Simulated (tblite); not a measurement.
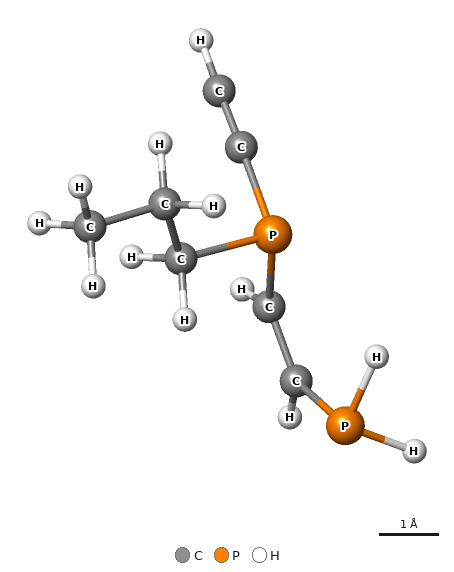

Starting structure of C₇H₁₂P₂. Style: ball-and-stick. Shown from a free direction.

All numbers below come from tblite 0.8.0, GFN2-xTB geometry optimisation, gas phase.

```xyz
21

C    -0.3358    3.4682    0.1589
C    -0.5978    2.3216   -0.0659
P    -0.9665    0.5506   -0.3889
C    -1.7862    0.1306    1.2096
C    -2.4341   -1.0226    1.4871
P    -2.6684   -2.4247    0.2963
C     0.7012   -0.1781   -0.0919
C     1.6661    0.0867   -1.2447
C     3.0217   -0.5629   -0.9980
H    -0.1304    4.4953    0.3519
H    -1.7485    0.8577    2.0172
H    -2.8691   -1.1349    2.4738
H    -4.0771   -2.5322    0.3902
H    -2.6237   -1.6849   -0.9107
H     1.1178    0.2214    0.8466
H     0.5819   -1.2621    0.0543
H     1.2466   -0.3130   -2.1802
H     1.8001    1.1538   -1.3969
H     3.4786   -0.1551   -0.0859
H     2.9282   -1.6429   -0.8809
H     3.6864   -0.3555   -1.8351
```

> Predict the outcome.

The atom that moves furthest after the best rigid fit is H13 (0.58 Å). By element the largest moves are H 0.58 Å, P 0.46 Å, C 0.16 Å. Some distances before and after: P3–P6 3.495 → 3.313 Å, C2–P3 1.838 → 1.767 Å, C5–P6 1.854 → 1.812 Å, P3–C7 1.844 → 1.869 Å. Among the angles between lasting bonds that change: C5–C4–H11 115.8° → 121.1°, C1–C2–P3 178.7° → 174.5°, H13–P6–H14 97.3° → 93.4°. The energy falls by 5.69 kcal/mol in 109 geometry steps.

Final geometry:

```xyz
21

C    -0.2094    3.4356    0.1777
C    -0.5251    2.2895   -0.0046
P    -1.0589    0.6561   -0.4178
C    -1.8573    0.2696    1.1728
C    -2.3698   -0.9312    1.4306
P    -2.2146   -2.3587    0.3249
C     0.5649   -0.2171   -0.1109
C     1.5637    0.0900   -1.2205
C     2.9008   -0.5976   -0.9743
H     0.0862    4.4246    0.3765
H    -1.9606    1.0851    1.8791
H    -2.8262   -1.1470    2.3911
H    -3.5467   -2.7536    0.4426
H    -2.4422   -1.6512   -0.8544
H     0.9599    0.0897    0.8624
H     0.3540   -1.2917   -0.0740
H     1.1528   -0.2385   -2.1787
H     1.7128    1.1720   -1.2786
H     3.3373   -0.2600   -0.0364
H     2.7706   -1.6765   -0.9236
H     3.5991   -0.3722   -1.7770
```

After the run, drawn alike:

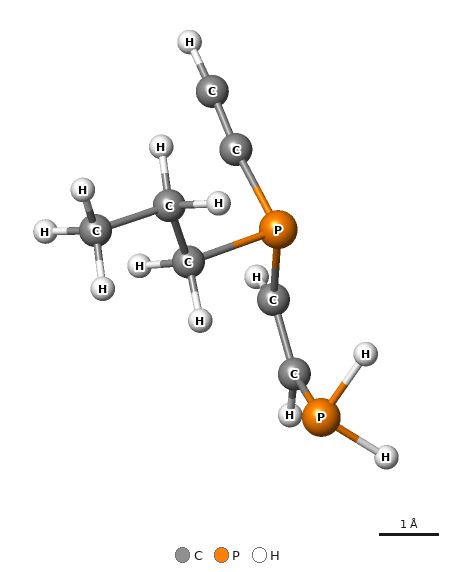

Timing: the GFN2-xTB geometry optimisation behind this (21 atoms in its input) took 1.1 s on one thread of Arm Neoverse V1, with a peak memory of 0.18 GiB. The host was shared, so the time is rough.
